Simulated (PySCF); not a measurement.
# H5NOSi: electronic excitations at several levels of theory, part 2 of 2

PySCF 2.14.0. Atoms count from 0. Earlier steps stand in the parts before.

### Step 9. Ultraviolet spectrum: PBE0/aug-cc-pVTZ

The job: settings as JSON, then the geometry in Å.

```
{"job": {"kind": "uv", "xc": "PBE0", "basis": "aug-cc-pVTZ"}, "charge": 0, "multiplicity": 1}
N      1.198472     0.121672    -0.154849
Si    -0.444538    -0.382785    -0.145773
O     -1.505094     0.836772     0.263533
H      1.601203     0.740566    -0.846853
H      1.899448    -0.330452     0.416940
H     -0.943725    -0.815038    -1.479729
H     -0.475927    -1.512665     0.833832
H     -1.273716     1.324325     1.060125
```

Level: TDDFT PBE0/aug-cc-pVTZ, vertical, gas phase, core orbitals frozen in the response.

The program printed:

```text
coarse grid: 6872 points
cycle   1  E = -422.2364461253  dE =  1.465e-01  |g| = 7.873e-01  |ddm| = 5.313e+00
cycle   2  E = -422.0549691593  dE =  1.815e-01  |g| = 1.255e+00  |ddm| = 2.218e+00
cycle   3  E = -422.3479223519  dE = -2.930e-01  |g| = 9.298e-02  |ddm| = 1.362e+00
cycle   4  E = -422.3489870815  dE = -1.065e-03  |g| = 5.715e-02  |ddm| = 1.788e-01
cycle   5  E = -422.3496162547  dE = -6.292e-04  |g| = 7.189e-03  |ddm| = 7.456e-02
cycle   6  E = -422.3496273142  dE = -1.106e-05  |g| = 9.651e-04  |ddm| = 1.107e-02
cycle   7  E = -422.3496275151  dE = -2.009e-07  |g| = 2.724e-04  |ddm| = 1.965e-03
final grid: 60992 points
cycle   8  E = -422.3478838590  dE = -3.106e-05  |g| = 7.103e-03  |ddm| = 1.286e-01
cycle   9  E = -422.3478700574  dE =  1.380e-05  |g| = 1.102e-02  |ddm| = 2.098e-02
cycle  10  E = -422.3478930609  dE = -2.300e-05  |g| = 4.938e-04  |ddm| = 1.278e-02
cycle  11  E = -422.3478930874  dE = -2.647e-08  |g| = 3.036e-04  |ddm| = 8.689e-04
cycle  12  E = -422.3478931041  dE = -1.673e-08  |g| = 3.440e-05  |ddm| = 3.916e-04
cycle  13  E = -422.3478931044  dE = -2.835e-10  |g| = 5.258e-06  |ddm| = 6.514e-05
converged SCF energy = -422.3478931044

Static polarisability (au): isotropic 41.680, principal 39.526 41.425 44.089

Singlet excitations
state   eV       nm        f      main configurations
  1   6.1205    202.6   0.04745   H->L 0.93
  2   6.8310    181.5   0.02257   H->L+1 0.93
  3   7.1441    173.5   0.00040   H->L+2 0.72, H->L+3 0.23
  4   7.2943    170.0   0.01357   H-1->L 0.80, H-1->L+1 0.10
  5   7.3555    168.6   0.02322   H->L+3 0.69, H->L+2 0.23
  6   7.5913    163.3   0.00785   H->L+4 0.90
  7   7.7377    160.2   0.01552   H-1->L+1 0.70, H->L+5 0.11, H-1->L 0.10
  8   7.8411    158.1   0.02503   H->L+5 0.74, H-1->L+1 0.09
  9   8.1127    152.8   0.01234   H->L+6 0.53, H->L+7 0.30
 10   8.1717    151.7   0.01980   H->L+7 0.46, H->L+6 0.37

Triplet excitations (Tamm-Dancoff, eV): 5.8106 6.4185 7.0420 7.0647
```

Wall time 23 s (1 thread of Arm Neoverse V1, shared host); peak memory 0.8 GiB.

In short: HOMO -7.66 eV, LUMO -0.30 eV; lowest singlet 6.12 eV.

### Step 10. Ultraviolet spectrum: PBE0/def2-TZVPD

Settings changed since step 9:

```diff
@@ -1,2 +1,2 @@
-{"job": {"kind": "uv", "xc": "PBE0", "basis": "aug-cc-pVTZ"}, "charge": 0, "multiplicity": 1}
+{"job": {"kind": "uv", "xc": "PBE0", "basis": "def2-TZVPD"}, "charge": 0, "multiplicity": 1}
 N      1.198472     0.121672    -0.154849
```

Level: TDDFT PBE0/def2-TZVPD, vertical, gas phase, core orbitals frozen in the response.

The program printed:

```text
coarse grid: 6872 points
cycle   1  E = -422.2422067033  dE =  1.424e-01  |g| = 7.882e-01  |ddm| = 2.026e+00
cycle   2  E = -422.0597103265  dE =  1.825e-01  |g| = 1.255e+00  |ddm| = 1.206e+00
cycle   3  E = -422.3540544033  dE = -2.943e-01  |g| = 9.423e-02  |ddm| = 7.946e-01
cycle   4  E = -422.3551641499  dE = -1.110e-03  |g| = 5.692e-02  |ddm| = 7.403e-02
cycle   5  E = -422.3557945849  dE = -6.304e-04  |g| = 7.468e-03  |ddm| = 3.162e-02
cycle   6  E = -422.3558064632  dE = -1.188e-05  |g| = 9.486e-04  |ddm| = 5.235e-03
cycle   7  E = -422.3558066596  dE = -1.964e-07  |g| = 3.144e-04  |ddm| = 1.097e-03
final grid: 60992 points
cycle   8  E = -422.3507181235  dE = -2.161e-05  |g| = 6.762e-03  |ddm| = 4.473e-02
cycle   9  E = -422.3507056426  dE =  1.248e-05  |g| = 1.044e-02  |ddm| = 8.714e-03
cycle  10  E = -422.3507266268  dE = -2.098e-05  |g| = 4.883e-04  |ddm| = 5.165e-03
cycle  11  E = -422.3507266542  dE = -2.736e-08  |g| = 2.833e-04  |ddm| = 4.202e-04
cycle  12  E = -422.3507266689  dE = -1.468e-08  |g| = 3.493e-05  |ddm| = 1.806e-04
cycle  13  E = -422.3507266692  dE = -2.713e-10  |g| = 5.390e-06  |ddm| = 3.214e-05
converged SCF energy = -422.3507266692

Static polarisability (au): isotropic 41.275, principal 39.172 40.972 43.681

Singlet excitations
state   eV       nm        f      main configurations
  1   6.3461    195.4   0.05163   H->L 0.91
  2   7.0796    175.1   0.03637   H->L+1 0.88
  3   7.4526    166.4   0.00752   H-1->L 0.89
  4   7.6707    161.6   0.01005   H->L+2 0.86, H->L+4 0.11
  5   7.8704    157.5   0.00740   H->L+3 0.45, H->L+4 0.34
  6   7.9306    156.3   0.04257   H->L+3 0.40, H->L+4 0.39
  7   8.0129    154.7   0.02126   H-1->L+1 0.75, H->L+3 0.10
  8   8.2401    150.5   0.00585   H->L+5 0.77
  9   8.4420    146.9   0.02947   H-2->L 0.69, H->L+6 0.11, H-2->L+1 0.10
 10   8.6290    143.7   0.04467   H->L+6 0.53, H-1->L+2 0.23

Triplet excitations (Tamm-Dancoff, eV): 5.9772 6.5778 7.1617 7.5051
```

Run time: 12 s. Hardware: 1 thread of Arm Neoverse V1, shared host; peak memory 0.62 GiB.

This run: HOMO -7.66 eV, LUMO 0.00 eV; lowest singlet 6.35 eV.

### Step 11. Ultraviolet spectrum: PBE0/6-31+G*

Settings changed since step 10:

```diff
@@ -1,2 +1,2 @@
-{"job": {"kind": "uv", "xc": "PBE0", "basis": "def2-TZVPD"}, "charge": 0, "multiplicity": 1}
+{"job": {"kind": "uv", "xc": "PBE0", "basis": "6-31+G*"}, "charge": 0, "multiplicity": 1}
 N      1.198472     0.121672    -0.154849
```

Level: TDDFT PBE0/6-31+G*, vertical, gas phase, core orbitals frozen in the response.

The program printed:

```text
coarse grid: 6872 points
cycle   1  E = -422.1802722597  dE =  1.608e-01  |g| = 7.231e-01  |ddm| = 2.483e+00
cycle   2  E = -422.0291137100  dE =  1.512e-01  |g| = 1.128e+00  |ddm| = 1.412e+00
cycle   3  E = -422.2829164987  dE = -2.538e-01  |g| = 7.968e-02  |ddm| = 9.069e-01
cycle   4  E = -422.2837942067  dE = -8.777e-04  |g| = 4.688e-02  |ddm| = 8.836e-02
cycle   5  E = -422.2842661369  dE = -4.719e-04  |g| = 5.518e-03  |ddm| = 4.007e-02
cycle   6  E = -422.2842736814  dE = -7.544e-06  |g| = 5.341e-04  |ddm| = 8.367e-03
final grid: 60992 points
cycle   7  E = -422.2486125574  dE = -5.835e-06  |g| = 6.727e-03  |ddm| = 1.324e-02
cycle   8  E = -422.2485986511  dE =  1.391e-05  |g| = 1.059e-02  |ddm| = 1.255e-02
cycle   9  E = -422.2486223091  dE = -2.366e-05  |g| = 4.004e-04  |ddm| = 7.538e-03
cycle  10  E = -422.2486223367  dE = -2.755e-08  |g| = 1.199e-04  |ddm| = 3.299e-04
cycle  11  E = -422.2486223399  dE = -3.202e-09  |g| = 2.458e-05  |ddm| = 1.586e-04
cycle  12  E = -422.2486223401  dE = -1.593e-10  |g| = 3.572e-06  |ddm| = 3.596e-05
converged SCF energy = -422.2486223401

Static polarisability (au): isotropic 35.598, principal 33.557 35.409 37.827

Singlet excitations
state   eV       nm        f      main configurations
  1   6.2384    198.7   0.05660   H->L 0.95
  2   7.0143    176.8   0.03187   H->L+1 0.93
  3   7.3909    167.8   0.00902   H-1->L 0.89
  4   7.5006    165.3   0.00392   H->L+2 0.85, H->L+3 0.11
  5   7.7276    160.4   0.05267   H->L+3 0.85, H->L+2 0.12
  6   7.9246    156.5   0.02896   H-1->L+1 0.85, H-1->L 0.08
  7   8.3941    147.7   0.03261   H-2->L 0.74, H-2->L+1 0.12
  8   8.5035    145.8   0.04324   H->L+4 0.55, H-1->L+2 0.38
  9   8.5934    144.3   0.05294   H-1->L+2 0.58, H->L+4 0.36
 10   8.7217    142.2   0.06374   H->L+5 0.83

Triplet excitations (Tamm-Dancoff, eV): 5.8856 6.5277 7.1519 7.3832
```

Wall time 3.6 s (1 thread of Arm Neoverse V1, shared host); peak memory 0.41 GiB.

This run: HOMO -7.62 eV, LUMO -0.08 eV; lowest singlet 6.24 eV.

### Step 12. Side by side: electronic excitations

Excitations and ground-state properties, with basis size and wall time:

```csv
run,lowest singlet (eV),brightest (eV),f,gap (eV),α (Å³),μ (D),functions,time
wB97X-D/def2-SVPD,6.86,8.65,0.062,11.54,5.97,2.27,107,21 s
LC-wPBE/def2-SVPD,7.20,9.02,0.055,12.57,5.84,2.29,107,29 s
PBE0/6-31G*,7.36,10.15,0.066,8.89,4.41,2.57,56,3 s
PBE0/def2-SVP,7.24,9.79,0.106,8.82,4.67,2.48,71,3.7 s
PBE0/def2-TZVP,6.81,9.17,0.071,8.29,5.42,2.35,129,8.5 s
PBE0/aug-cc-pVDZ,6.07,6.07,0.049,7.32,6.18,2.18,118,8 s
PBE0/aug-cc-pVTZ,6.12,6.12,0.047,7.35,6.18,2.20,257,23 s
PBE0/def2-TZVPD,6.35,6.35,0.052,7.67,6.12,2.22,165,12 s
PBE0/6-31+G*,6.24,8.72,0.064,7.54,5.28,2.49,68,3.6 s
```

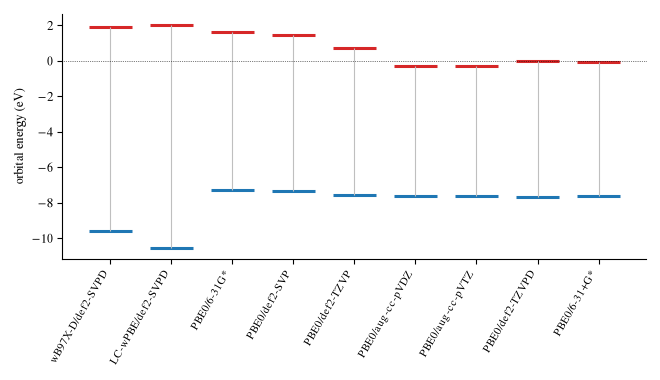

HOMO (blue) and LUMO (red) run by run.

### Step 13. Summary of results

What follows sums up all 2 parts.

| quantity | value |
| --- | --- |
| point group | C1 |
| rotational constants (main isotopes) | 21.86, 6.81, 5.73 GHz |
| lowest singlet (wB97X-D/def2-SVPD) | 6.86 eV (181 nm), f = 0.052 |
| brightest single state of those computed | state 6, 8.65 eV, f = 0.062 |
| lowest triplet | 6.56 eV |
| vertical ionisation energy (ΔSCF) | 10.16 eV |
| range of the lowest singlet | 6.07 to 7.36 eV |

Single values in the summary come from the first run of each kind that ended normally (wB97X-D/def2-SVPD), which need not be the best level. Relaxing lowered the energy by 0.178 eV in 9 steps; the close pair that moved most is Si1–H6, from 1.459 to 1.496 Å. No frequency check was run at this level, so the end point may be a saddle. The lowest singlet, at 6.86 eV, is HOMO→LUMO 0.83, HOMO→LUMO+1 0.11 and is bright; of the 10 states computed, the strongest absorption comes from state 6 at 8.65 eV. The lowest triplet lies 0.30 eV below the lowest singlet (triplets in Tamm-Dancoff, singlets in full TDDFT). The orbital energy would give 9.62 eV for ionisation, ΔSCF gives 10.16 eV. The lowest singlet runs from 6.07 eV (PBE0/aug-cc-pVDZ) to 7.36 eV (PBE0/6-31G*), while the orbital gap spans 7.32 to 12.57 eV. The lowest state need not be the same one in every run. The runs solved for a few states only, so the brightest column depends on that window.
